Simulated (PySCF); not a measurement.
[Al(NMe2)H3]- (C$_{2}$H$_{9}$AlN, charge −1).

Level of theory: BP86/def2-SVP (PySCF), at a geometry from GFN2-xTB. No frequency check shows the geometry to be a minimum. The basis has no diffuse functions, which an anion needs.

Input

```python
import numpy as np
from pyscf import gto, scf, dft, lo
from pyscf.data.elements import chemcore

def solve(mol, dm0=None, hcore=None):
    mf = (dft.UKS if mol.spin else dft.RKS)(mol, xc='bp86')
    mf.grids.level = 3
    mf = mf.density_fit(auxbasis='def2-universal-jkfit')
    mf.conv_tol, mf.max_cycle = 1e-8, 80
    if hcore is not None:
        mf.get_hcore = lambda *args: hcore
    mf.kernel(dm0)
    if not mf.converged:
        mf = mf.newton().run(mf.mo_coeff, mf.mo_occ, max_cycle=30)
    assert mf.converged, 'SCF not converged'
    return mf

mol = gto.M(atom='''
Al    -1.48100     0.00483     0.00033
N      0.38001     0.00141     0.00856
C      1.18815     1.18250    -0.00390
C      1.17072    -1.19103    -0.00374
H      1.87277     1.23344     0.86539
H      0.52429     2.04581     0.02633
H      1.82038     1.25617    -0.91114
H      0.49509    -2.04542     0.02924
H      1.80014    -1.27540    -0.91208
H      1.85619    -1.25128     0.86457
H     -1.94501     1.38193     0.71467
H     -1.95404    -1.30467     0.82755
H     -2.03008    -0.06205    -1.52286
''', basis='def2-svp', charge=-1, spin=0, verbose=4)
mf = solve(mol)
occ_all = mf.mo_coeff[:, mf.mo_occ > 0]
occ = occ_all[:, chemcore(mol):]
loc = lo.ibo.ibo(mol, occ, iaos=lo.iao.iao(mol, occ_all))
fock, s = mf.get_fock(), mf.get_ovlp()
ortho = lo.orth_ao(mol, 'meta_lowdin')
ortho = lo.vec_lowdin(lo.iao.iao(mol, occ_all), s)
labels = lo.iao.reference_mol(mol).ao_labels(fmt=None)
vir = lo.vvo.livvo(mol, occ_all, mf.mo_coeff[:, mf.mo_occ == 0])
both = np.hstack([loc, vir])
p = (ortho.T @ s @ both) ** 2
pop = np.array([p[[l[0] == a for l in labels]].sum(0) for a in range(mol.natm)])
spd = np.array([[p[[l[0] == a and l[2][-1] == k for l in labels]].sum(0) for k in 'spd'] for a in range(mol.natm)])
eps = np.einsum('pi,pq,qi->i', both, fock, both)
for i in np.argsort(eps):
    top = np.argsort(-pop[:, i])[:3]
    print('%3d %s %9.4f Eh ' % (i + 1, 'occ' if i < loc.shape[1] else 'vir', eps[i]), '  '.join('%s%d %.3f' % (mol.atom_symbol(a), a + 1, pop[a, i]) for a in top))
np.savez('result.npz', c=both, nocc=loc.shape[1], pop=pop, spd=spd, eps=eps, e=mf.e_tot)
```

Run with:

```sh
OMP_NUM_THREADS=1 python input.py
```

The run took 15 s on 1 thread of Arm Neoverse V2, with other jobs on the host, peak memory 0.43 GiB.

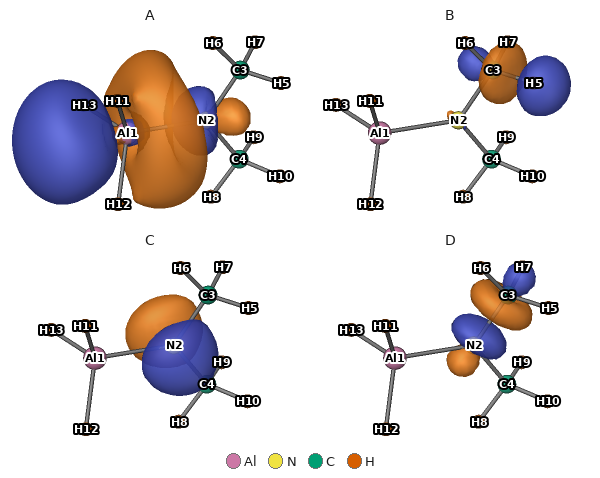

Intrinsic bond orbitals (IBO), occupied and valence-virtual; each surface holds about 70 % of the orbital's density. Energies are diagonal elements of the Fock matrix.

Identify each orbital.

By panel:
- A: σ* orbital Al1–N2, mostly on Al1 (Al1 81 %, N2 18 %; 8.3 eV)
- B: σ* orbital H5–C3 (H5 53 %, C3 44 %; 12.1 eV)
- C: lone pair on N2, partly donated to Al1 (N2 87 %, Al1 3 %; −0.5 eV)
- D: σ* orbital C3–N2 (C3 54 %, N2 45 %; 13.4 eV)
